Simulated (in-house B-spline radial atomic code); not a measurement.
# Pu¹¹⁺: excited configurations in jj coupling

Wanted: excitation energies of Pu¹¹⁺ as differences of total energies (ΔSCF).

Method: Dirac-Hartree-Fock, average of configuration, Fermi nucleus, basis-set limit. Code: in-house B-spline radial atomic code version 1.

## (1) Starting point

```
element       : plutonium (Z = 94)
charge        : +11
electrons     : 83
configuration : 1s2 2s2 2p6 3s2 3p6 3d10 4s2 4p6 4d10 4f14 5s2 5p6 5d10 5f-1 6s2 6p-2
Hamiltonian   : Dirac-Coulomb
nucleus       : Fermi, rms radius 5.895 fm
```

In configurations, a minus sign after the shell means j = l − 1/2 and a plus sign j = l + 1/2; the count of electrons follows.

The run's settings:

```ini
Z = 94
electrons = 83.0
configuration = 1s2 2s2 2p6 3s2 3p6 3d10 4s2 4p6 4d10 4f14 5s2 5p6 5d10 5f-1 6s2 6p-2
hamiltonian = dirac
method = hf
spin_polarised = False
nucleus = fermi
rms_radius = 5.8948
mass_number = 244
atomic_mass = 244.064204401
speed_of_light = 137.035999084
```

From the earlier run of the reference: total energy -29627.334289 hartree. Levels, eight at most:

```
orbital  occupation  energy (eV)  <r> (bohr)
  5s1/2           2      -543.57      0.6399
  5p1/2           2      -472.35      0.6624
  5p3/2           4      -405.18      0.7351
  5d3/2           4      -296.21      0.8055
  5d5/2           6      -284.04      0.8265
  6s1/2           2      -207.03       1.274
  6p1/2           2      -182.85       1.356
  5f5/2           1      -170.05       1.029
```

## (2) Run with 1s2 2s2 2p6 3s2 3p6 3d10 4s2 4p6 4d10 4f14 5s2 5p6 5d10 6s2 6p-1 6p+1 10s1

The run's settings:

```ini
Z = 94
electrons = 83.0
configuration = 1s2 2s2 2p6 3s2 3p6 3d10 4s2 4p6 4d10 4f14 5s2 5p6 5d10 6s2 6p-1 6p+1 10s1
hamiltonian = dirac
method = hf
spin_polarised = False
nucleus = fermi
rms_radius = 5.8948
mass_number = 244
atomic_mass = 244.064204401
speed_of_light = 137.035999084
```

## (3) 1s2 2s2 2p6 3s2 3p6 3d10 4s2 4p6 4d10 4f14 5s2 5p6 5d10 5f-1 6s2 6p-1 8s1

The run's settings:

```ini
Z = 94
electrons = 83.0
configuration = 1s2 2s2 2p6 3s2 3p6 3d10 4s2 4p6 4d10 4f14 5s2 5p6 5d10 5f-1 6s2 6p-1 8s1
hamiltonian = dirac
method = hf
spin_polarised = False
nucleus = fermi
rms_radius = 5.8948
mass_number = 244
atomic_mass = 244.064204401
speed_of_light = 137.035999084
```

## (4) 1s2 2s2 2p6 3s2 3p6 3d10 4s2 4p6 4d10 4f14 5s2 5p6 5d10 5f-1 6s2 6p-1 10p+1

The run's settings:

```ini
Z = 94
electrons = 83.0
configuration = 1s2 2s2 2p6 3s2 3p6 3d10 4s2 4p6 4d10 4f14 5s2 5p6 5d10 5f-1 6s2 6p-1 10p+1
hamiltonian = dirac
method = hf
spin_polarised = False
nucleus = fermi
rms_radius = 5.8948
mass_number = 244
atomic_mass = 244.064204401
speed_of_light = 137.035999084
```

## (5) Configuration 1s2 2s2 2p6 3s2 3p6 3d10 4s2 4p6 4d10 4f-6 4f+7 5s2 5p6 5d10 5f-1 6s2 6p-1 6p+2

The run's settings:

```ini
Z = 94
electrons = 83.0
configuration = 1s2 2s2 2p6 3s2 3p6 3d10 4s2 4p6 4d10 4f-6 4f+7 5s2 5p6 5d10 5f-1 6s2 6p-1 6p+2
hamiltonian = dirac
method = hf
spin_polarised = False
nucleus = fermi
rms_radius = 5.8948
mass_number = 244
atomic_mass = 244.064204401
speed_of_light = 137.035999084
```

How far above the reference does each configuration lie (order and size, in eV)?

As calculated:

| net move | configuration | energy above the reference (eV) | with Breit, QED, recoil (eV) | largest <r> (bohr) |
| --- | --- | --- | --- | --- |
| 6p1/2 → 8s | 1s2 2s2 2p6 3s2 3p6 3d10 4s2 4p6 4d10 4f14 5s2 5p6 5d10 5f-1 6s2 6p-1 8s1 | 110.00 | 109.77 | 3.43 |
| 5f5/2, 6p1/2 → 10s, 6p3/2 | 1s2 2s2 2p6 3s2 3p6 3d10 4s2 4p6 4d10 4f14 5s2 5p6 5d10 6s2 6p-1 6p+1 10s1 | 147.99 | 147.98 | 6.53 |
| 6p1/2 → 10p3/2 | 1s2 2s2 2p6 3s2 3p6 3d10 4s2 4p6 4d10 4f14 5s2 5p6 5d10 5f-1 6s2 6p-1 10p+1 | 148.29 | 148.00 | 7.12 |
| 4f7/2, 6p1/2 → 2×6p3/2 | 1s2 2s2 2p6 3s2 3p6 3d10 4s2 4p6 4d10 4f-6 4f+7 5s2 5p6 5d10 5f-1 6s2 6p-1 6p+2 | 458.74 | 459.18 | 1.45 |

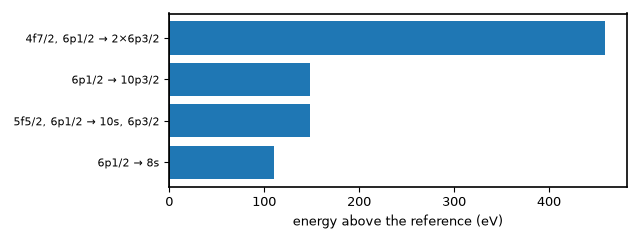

The configurations in order of energy, labelled by the net move of electrons.

**Reading.** The energies run from 110.00 eV (6p1/2 → 8s) to 458.74 eV (4f7/2, 6p1/2 → 2×6p3/2). 1 of them lies more than 2 % above the ionisation threshold that Koopmans' theorem gives (170.05 eV), where such states can decay by emitting an electron. These are averages over configurations, without correlation, not spectroscopic levels.

Cost: 5 timed runs behind this needed 1.5 to 1.7 s of wall time each (median 1.6 s), on one thread (processor not recorded).
